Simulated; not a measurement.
The compound is PtSe2 (1T sheet).

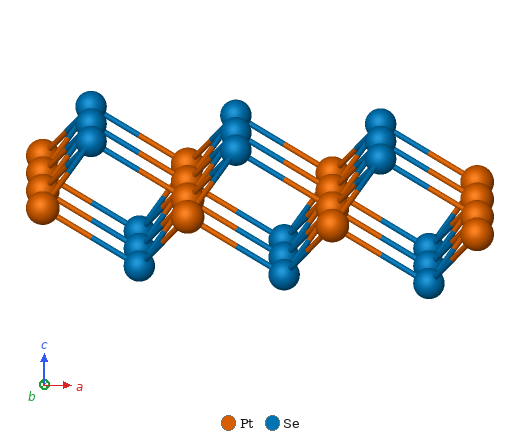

The structure (platinum orange, selenium blue). 3×3×1 cells are drawn. Some periodic images of atoms are drawn too.

The cell holds 3 atoms: 1 Pt and 2 Se. Cell: a = 3.750 Å, b = 3.750 Å, c = 30.018 Å, α = 90.0°, β = 90.0°, γ = 120.0°. Vacuum lies along c.

```xyz
3
Lattice="0.0000 2.6516 2.6516 2.6516 -2.6516 0.0000 17.3306 17.3306 -17.3306" Properties=species:S:1:pos:R:3
Pt    5.5162    5.5162   -5.5162
Se    8.0379    5.3862   -5.3862
Se    5.6463    5.6463   -2.9946
```

The structure was relaxed with PBE. The structure was generated from a model, not taken from a measurement. The runs that relaxed it are not among those shown. The program's search for lower electronic states was switched off, so nothing shows that the state found is the lowest. Spin-orbit coupling is left out unless a run names it. PAW set soft_2, made with PBE.

A constrained-RPA run (non-magnetic PBE; Pt t2g + anion p, bands v9 to v1, 6×6×1 mesh, medium accuracy) builds 9 functions on bands 6.0 eV wide, with 18.0 electrons in the window. The bare on-site interaction is 15.1 eV and the bare J 0.63 eV.

**Question.** Estimate U, U′ and J.

On the Pt t2g shell, U = 3.30 eV (22 % of the bare value), U′ = 2.39 eV, J = 0.44 eV.

The parent state is non-magnetic and the interaction static (zero frequency); U depends on the window and the orbitals, so it belongs to this model alone. Spin-orbit coupling, which is strong for atoms this heavy, is left out. A window that holds the anion p bands defines a model with explicit ligands; its U belongs to that model and is not the U of DFT+U.

Run time: 13 min on 4 threads of Arm Neoverse V1, shared host (SCF and constrained RPA, PBE, PtSe2, 3 atoms, k-mesh 6×6×1, cutoff 420 eV, screening k-mesh 6×6×1).

[Paths, hosts, dates, memory and timing lines, banners, echoed tables and standing remarks are left out of the program output.]

[Logs are printed without paths, hosts, clocks, repeated set-up lines and the standing remarks that a program may print on its own settings, such as how far it seeks lower states.]

[Runs of the session that timed out or met a known fault of the program may be left out.]

[Hosts, paths, dates, database ids (printed as entryN), source tags and the programs' standing remarks are cut or masked in the printed files.]
